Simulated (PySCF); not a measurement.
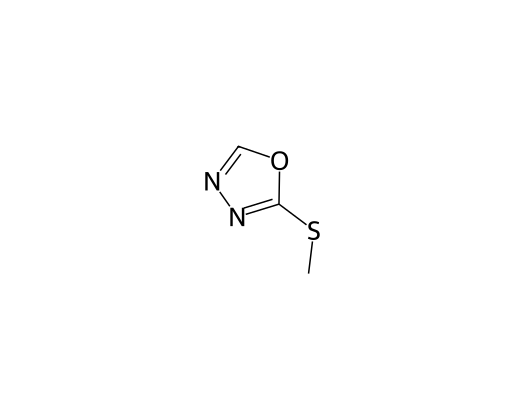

Skeletal drawing of a molecule.

Write the SMILES.

CSc1nnco1

Give the formula, hydrogens included.

C3H4N2OS.

An optimisation with GFN2-xTB gave a structure of which point group?

Cs. Other conformers may differ.

More results for the same structure follow; atom numbers are the same in all pictures, views and colours differ. The computed structure is the end point of a GFN2-xTB optimisation. No frequency run is at hand to confirm it as a minimum.

### Shape

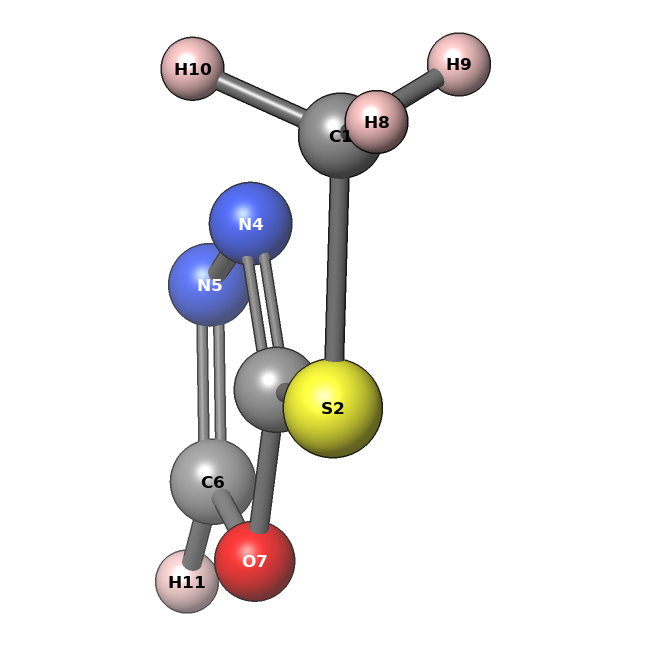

C3 lies behind S2. The molecule seen a little off the S2–C3 bond, S2 in front. Distant atoms are faded towards the background colour. No frequency run is at hand to confirm it as a minimum.

What is the torsion angle C1–S2–C3–O7? The sign is positive where the front bond must turn clockwise to cover the back bond.

180°, antiperiplanar (anti).

### Polarisability

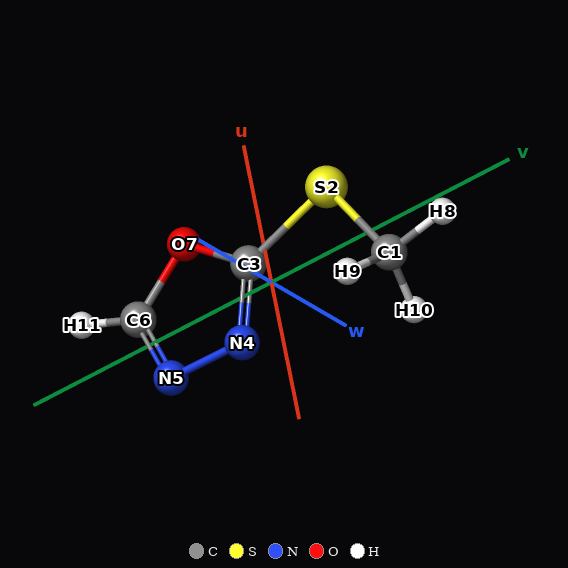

The lines u, v and w are the principal axes of the static dipole polarisability. No frequency run is at hand to confirm it as a minimum. Level of theory: B3LYP/def2-SVPD (PySCF 2.14.0).

Along which axis is the molecule most polarisable, and along which least?

Most along v (nearly parallel to the N4–N5 bond), least along w.

Give the three principal values.

u 67.8, v 99.6, w 48.2 bohr³; mean 71.9, anisotropy 45.0 bohr³.

### Excitation

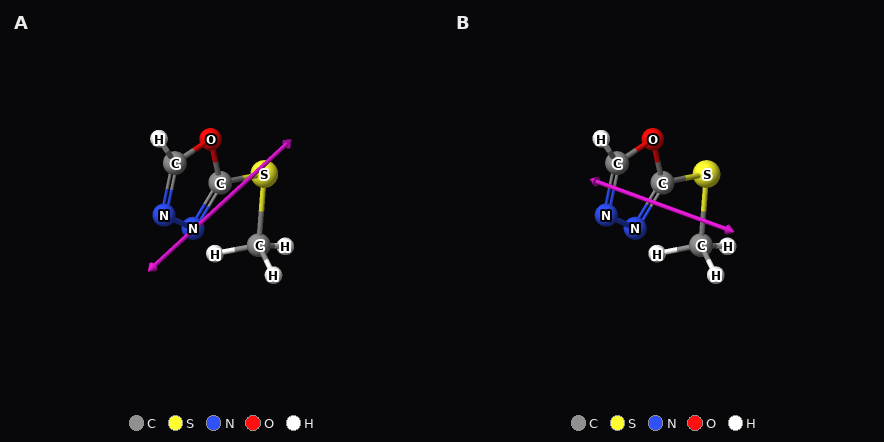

The double arrows show the directions of two transition dipoles from the ground state (lengths mean nothing). No frequency run is at hand to confirm it as a minimum. Level of theory: TDDFT B3LYP/def2-SVPD, vertical, gas phase, core orbitals frozen in the response (PySCF 2.14.0).

One belongs to singlet state 4 and one to singlet state 5. Which is which?

A: state 5, 6.52 eV (190 nm), oscillator strength 0.076, mainly HOMO → LUMO+3 (weight 0.91).
B: state 4, 6.12 eV (203 nm), oscillator strength 0.026, mainly HOMO → LUMO+2 (weight 0.98).

### Core levels

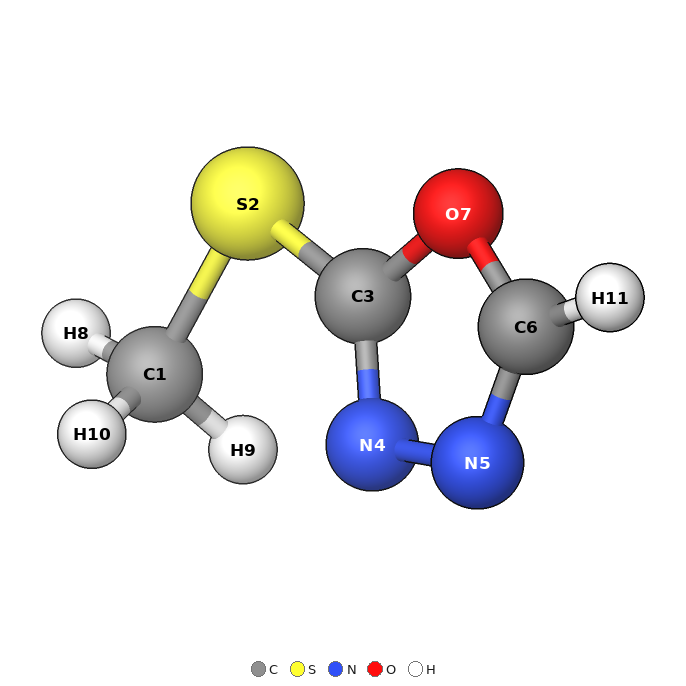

No frequency run is at hand to confirm it as a minimum. Method: delta-SCF UKS SCAN, pcX-2 on the ionised atom, pcseg-1 elsewhere, spin-free X2C (PySCF 2.14.0).

Give the core-electron binding energies (to vacuum; p and d levels without spin–orbit splitting) of C1 1s, S2 1s, S2 2p, C3 1s, N4 1s, N5 1s, C6 1s, O7 1s.

| atom | level | binding energy (eV) |
| --- | --- | --- |
| C1 | 1s | 291.8 |
| S2 | 1s | 2478.2 |
| S2 | 2p | 170.7 |
| C3 | 1s | 293.7 |
| N4 | 1s | 405.4 |
| N5 | 1s | 405.8 |
| C6 | 1s | 293.0 |
| O7 | 1s | 540.9 |

Of two timed runs behind this (inputs of 11 atoms), the shorter took 22 s of wall time and the longer 68 s, on one thread of Arm Neoverse V1. For example: TDDFT B3LYP/def2-SVPD, 22 s. The hosts were shared with other jobs, which can slow a run.
